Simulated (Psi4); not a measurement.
# ICl (iodine monochloride): a chain of runs

Aim: a structure relaxation (singlet ICl, PBEh-3c/def2-mSVP), then a single-point energy (doublet ICl+, UPBEh-3c/def2-mSVP), then a geometry optimisation (doublet ICl+, UPBEh-3c/def2-mSVP), then the energy (singlet ICl, PBEh-3c/def2-mSVP) of ClI. 

The results are computed with Psi4 1.11.

### Step 1. The system as given

ICl has 2 atoms, charge 0, and is taken as a singlet. SMILES: `ClI`. The coordinates come from a PBE0-D4/def2-TZVP relaxation. The run starts from this shape.

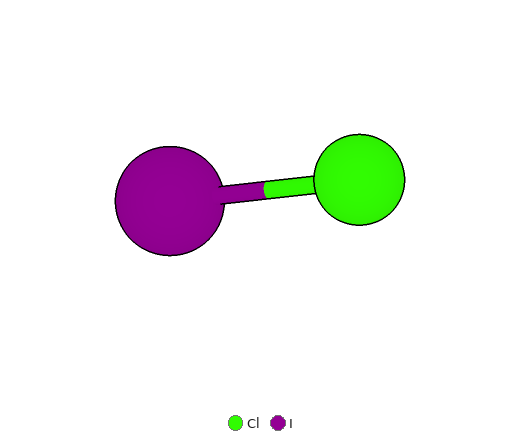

The structure, seen from a chosen angle (chlorine green, iodine purple).

### Step 2. A structure relaxation at PBEh-3c/def2-mSVP (density fitting, core potential) (run 1)

Input file cli.in:

```
memory 1600 MB

molecule molecule1 {
  Cl     0.00000000     0.00000000    -0.00487549
  I      0.00000000     0.00000000     4.36356659
  units bohr
}


energy_value, wavefunction = opt('pbeh-3c', return_wfn=True)
```

Run with:

```
$ psi4 cli.in cli.out -n 1
```

cli.out:

```text
[...]
  Running in c2v symmetry.
[...]
  Nuclear repulsion =   97.288688327990840
[...]
  Multiplicity = 1
[...]
  Nalpha       = 21
  Nbeta        = 21
[...]
    Number of basis functions: 44
[...]
   @DF-RKS iter   1:  -757.35194443409114   -2.93728e+00   1.47319e-02 DIIS/ADIIS
[...]
   @DF-RKS iter   7:  -757.43337061956186   -3.41061e-13   2.18284e-09 DIIS
[...]
  @DF-RKS Final Energy:  -757.43337061956186
   => Energetics <=
    Nuclear Repulsion Energy =             96.0292878452452356
    One-Electron Energy =               -1344.1306214404398816
    Two-Electron Energy =                 520.3755032172286974
    DFT Exchange-Correlation Energy =     -29.7084900929538591
    Empirical Dispersion Energy =           0.0009498513578493
    VV10 Nonlocal Energy =                  0.0000000000000000
    Total Energy =                       -757.4333706195618561
[...]
 Multipole Moments:
 ------------------------------------------------------------------------------------
     Multipole            Electronic (a.u.)      Nuclear  (a.u.)        Total (a.u.)
 ------------------------------------------------------------------------------------
 L = 1.  Multiply by 2.5417464519 to convert [e a0] to [Debye]
 Dipole X            :          0.0000000            0.0000000            0.0000000
 Dipole Y            :          0.0000000            0.0000000            0.0000000
 Dipole Z            :         35.6429224          -35.0823726            0.5605499
 Magnitude           :                                                    0.5605499
[...]
  -Total Gradient:
     Atom            X                  Y                   Z
    ------   -----------------  -----------------  -----------------
       1        0.000000000000    -0.000000000000    -0.000098952138
       2        0.000000000000    -0.000000000000     0.000165849267
[...]
```

The script printed:

```text
Optimizer: Optimization complete!
```

Wall time 16 s (1 thread of Intel Xeon Platinum 8259CL at 2.50GHz (Skylake/Cascade Lake), shared host); peak memory 0.29 GiB.

Step by step:

| step | energy from the first frame kept (eV) | largest force (eV/Å) |
| --- | --- | --- |
| 0 | 0.0000 | 0.5109 |
| 1 | -0.0071 | 0.1074 |
| 2 | -0.0075 | 0.0085 |

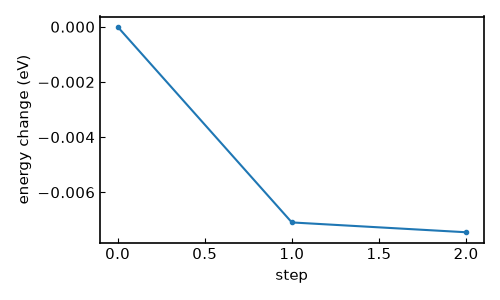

Energy along the run.

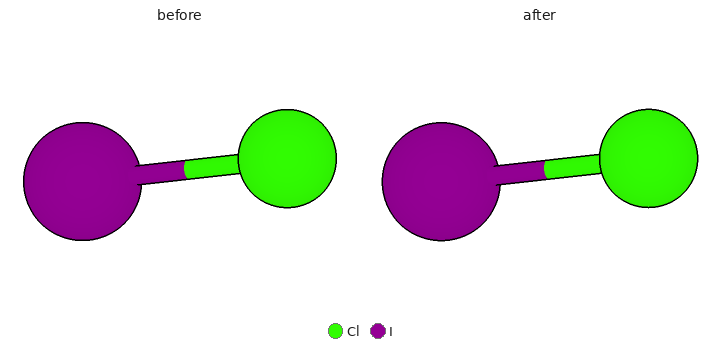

Before and after, at one scale.

After the run. Bond lengths: Cl1–I2 2.342 Å.

### Step 3. The doublet cation: the energy at UPBEh-3c/def2-mSVP (density fitting, core potential) (run 2)

Input file cli.xyz:

```xyz
2
ClI
Cl     0.000000     0.000000    -0.026348
I      0.000000     0.000000     2.315649
```

Input file job.py:

```python
import psi4

psi4.set_memory('1600 MB')
psi4.set_num_threads(1)
psi4.set_output_file('output.dat', False)

with open('cli.xyz') as f:
    atoms = ''.join(f.readlines()[2:])
molecule = psi4.geometry('1 2\n' + atoms + '')

options = {'reference': 'uks'}
psi4.set_options(options)

result, w = psi4.energy("PBEH-3C", return_wfn=True)
print(f'PBEH-3C energy: {result:.10f} Eh')
```

Run with:

```
$ python job.py
```

output.dat:

```text
[...]
    !!!  WARNING: ECP capability is in beta. Please check occupations closely.  !!!
[...]
  Running in c2v symmetry.
[...]
  Nuclear repulsion =   96.029292323922689
[...]
  Multiplicity = 2
[...]
  Nalpha       = 21
  Nbeta        = 20
[...]
    Number of basis functions: 44
[...]
   @DF-UKS iter   1:  -757.00953449021142   -2.63455e+00   1.02840e-02 ADIIS/DIIS
[...]
   @DF-UKS iter  11:  -757.04415554065235   -3.71529e-09   1.93207e-07 DIIS
[...]
   @S^2 Observed:                7.532708784E-01
[...]
  @DF-UKS Final Energy:  -757.04415554065235
   => Energetics <=
    Nuclear Repulsion Energy =             96.0292923239226894
    One-Electron Energy =               -1331.9731681395960550
    Two-Electron Energy =                 508.3941234375366207
    DFT Exchange-Correlation Energy =     -29.4953530140701190
    Empirical Dispersion Energy =           0.0009498515545971
    VV10 Nonlocal Energy =                  0.0000000000000000
    Total Energy =                       -757.0441555406523548
  UHF NO Occupations:
  HONO-2 :    4 B2 1.9994614
  HONO-1 :   10 A1 1.9992905
[...]
 Multipole Moments:
 ------------------------------------------------------------------------------------
     Multipole            Electronic (a.u.)      Nuclear  (a.u.)        Total (a.u.)
 ------------------------------------------------------------------------------------
 L = 1.  Multiply by 2.5417464519 to convert [e a0] to [Debye]
 Dipole X            :          0.0000000            0.0000000            0.0000000
 Dipole Y            :          0.0000000            0.0000000            0.0000000
 Dipole Z            :         35.3521819          -35.0823709            0.2698110
 Magnitude           :                                                    0.2698110
[...]
```

Standard output:

```text
PBEH-3C energy: -757.0441555407 Eh
```

It took 8.7 s on 1 thread of Intel Xeon Platinum 8259CL at 2.50GHz (Skylake/Cascade Lake), shared host; peak memory 0.25 GiB.

### Step 4. The doublet cation: a geometry optimisation at UPBEh-3c/def2-mSVP (density fitting, core potential) (run 3)

Input file cli.in:

```
memory 1.6 GB

molecule system {
  1 2
  Cl
  I 1 2.341997
  units angstrom
  symmetry c1
}

set {
  reference uks
}

energy_value, wavefunction = opt('pbeh-3c', return_wfn=True)
print_variables()
```

Run with:

```
$ psi4 -i cli.in -o cli.out -n 1
```

cli.out:

```text
[...]
    !!!  WARNING: ECP capability is in beta. Please check occupations closely.  !!!
[...]
  Running in c1 symmetry.
[...]
  Nuclear repulsion =   96.029292323922689
[...]
  Multiplicity = 2
[...]
  Nalpha       = 21
  Nbeta        = 20
[...]
    Number of basis functions: 44
[...]
   @DF-UKS iter   1:  -757.00962419269513   -2.63456e+00   5.95358e-03 DIIS/ADIIS
[...]
    !!!  WARNING: ECP capability is in beta. Please check occupations closely.  !!!
[...]
   @DF-UKS iter   7:  -757.04669905894968   -2.96723e-11   8.14452e-09 DIIS
[...]
   @S^2 Observed:                7.531300750E-01
[...]
  @DF-UKS Final Energy:  -757.04669905894968
   => Energetics <=
    Nuclear Repulsion Energy =             99.7598540877426672
    One-Electron Energy =               -1339.3298044898003809
    Two-Electron Energy =                 512.0345821915942679
    DFT Exchange-Correlation Energy =     -29.5123669641757509
    Empirical Dispersion Energy =           0.0010361156893834
    VV10 Nonlocal Energy =                  0.0000000000000000
    Total Energy =                       -757.0466990589496845
  UHF NO Occupations:
  HONO-2 :   19  A 1.9994053
  HONO-1 :   20  A 1.9992915
[...]
  -Total Gradient:
     Atom            X                  Y                   Z
    ------   -----------------  -----------------  -----------------
       1        0.000000000015    -0.000000000000    -0.000057008620
       2       -0.000000000015    -0.000000000000     0.000130404959
[...]
```

Standard output:

```text
Optimizer: Optimization complete!
```

Wall time 23 s (1 thread of Intel Xeon Platinum 8259CL at 2.50GHz (Skylake/Cascade Lake), shared host); peak memory 0.3 GiB.

The path in brief:

| step | energy from the first frame kept (eV) | largest force (eV/Å) |
| --- | --- | --- |
| 0 | 0.0000 | 1.4741 |
| 1 | -0.0642 | 0.4721 |
| 2 | -0.0690 | 0.0968 |
| 3 | -0.0692 | 0.0235 |
| 4 | -0.0692 | 0.0067 |

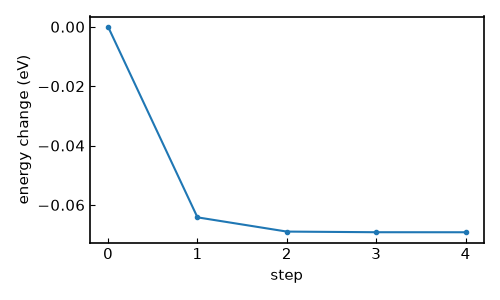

Energy along the run.

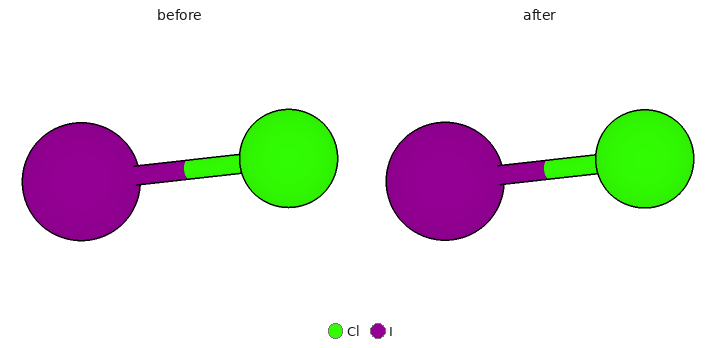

Before and after, at one scale.

After the run. Bond lengths: Cl1–I2 2.254 Å.

### Step 5. A single-point energy at PBEh-3c/def2-mSVP (density fitting, core potential) (run 4)

Input file cli.in:

```
memory 1600 mb

molecule geom {
  Cl
  I 1 r2

  r2 = 2.254417
}


energy('pbeh-3c')
print_variables()
```

Run with:

```
$ psi4 cli.in cli.out -n 1
```

cli.out:

```text
[...]
    !!!  WARNING: ECP capability is in beta. Please check occupations closely.  !!!
[...]
  Running in c2v symmetry.
[...]
  Nuclear repulsion =   99.759855667673719
[...]
  Multiplicity = 1
[...]
  Nalpha       = 21
  Nbeta        = 21
[...]
    Number of basis functions: 44
[...]
   @DF-RKS iter   1:  -757.35036255041246   -2.89555e+00   1.47325e-02 ADIIS/DIIS
[...]
   @DF-RKS iter   7:  -757.43083892816003   -1.23748e-07   7.74276e-07 DIIS
[...]
  @DF-RKS Final Energy:  -757.43083892816003
   => Energetics <=
    Nuclear Repulsion Energy =             99.7598556676737189
    One-Electron Energy =               -1351.5635294699470705
    Two-Electron Energy =                 524.0976392678169304
    DFT Exchange-Correlation Energy =     -29.7258405093921425
    Empirical Dispersion Energy =           0.0010361156884967
    VV10 Nonlocal Energy =                  0.0000000000000000
    Total Energy =                       -757.4308389281600284
[...]
 Multipole Moments:
 ------------------------------------------------------------------------------------
     Multipole            Electronic (a.u.)      Nuclear  (a.u.)        Total (a.u.)
 ------------------------------------------------------------------------------------
 L = 1.  Multiply by 2.5417464519 to convert [e a0] to [Debye]
 Dipole X            :          0.0000000            0.0000000            0.0000000
 Dipole Y            :          0.0000000            0.0000000            0.0000000
 Dipole Z            :         34.2625857          -33.7704504            0.4921354
 Magnitude           :                                                    0.4921354
[...]
```

Run time: 6.9 s. Hardware: 1 thread of Intel Xeon Platinum 8259CL at 2.50GHz (Skylake/Cascade Lake), shared host; peak memory 0.25 GiB.

### Step 6. What came out

| quantity | value |
| --- | --- |
| run 1, PBEh-3c/def2-mSVP: total energy at the end | -757.43337 Eh |
| run 1, PBEh-3c/def2-mSVP: dipole moment | 1.42 D |
| run 1, PBEh-3c/def2-mSVP: HOMO energy | -8.73 eV |
| run 1, PBEh-3c/def2-mSVP: LUMO energy | -3.11 eV |
| run 1, PBEh-3c/def2-mSVP: HOMO–LUMO gap | 5.63 eV |
| run 1, PBEh-3c/def2-mSVP: bond length | 2.342 Å |
| doublet cation, run 2: total energy | -757.04416 Eh |
| doublet cation, run 2: HOMO energy (highest over α and β) | -15.78 eV |
| doublet cation, run 2: LUMO energy (lowest over α and β) | -12.42 eV |
| doublet cation, run 2: ⟨S²⟩ | 0.753 |
| doublet cation, run 3: total energy at the end | -757.04670 Eh |
| doublet cation, run 3: HOMO energy (highest over α and β) | -15.67 eV |
| doublet cation, run 3: LUMO energy (lowest over α and β) | -12.30 eV |
| doublet cation, run 3: bond length | 2.254 Å |
| doublet cation, run 3: ⟨S²⟩ | 0.753 |
| run 4, PBEh-3c/def2-mSVP: total energy | -757.43084 Eh |
| run 4, PBEh-3c/def2-mSVP: dipole moment | 1.25 D |
| run 4, PBEh-3c/def2-mSVP: HOMO energy | -8.58 eV |
| run 4, PBEh-3c/def2-mSVP: LUMO energy | -2.55 eV |
| run 4, PBEh-3c/def2-mSVP: HOMO–LUMO gap | 6.03 eV |
| adiabatic ionisation energy (to the doublet cation, no zero-point term) | 10.522 eV |

**Reading.** The adiabatic ionisation energy (to the doublet cation, no zero-point term) is 10.52 eV (1015 kJ/mol). The optimisation (run 1, PBEh-3c/def2-mSVP) took 3 steps and changed the energy by -0.007 eV. The optimisation (doublet cation, run 3) took 5 steps and changed the energy by -0.069 eV.
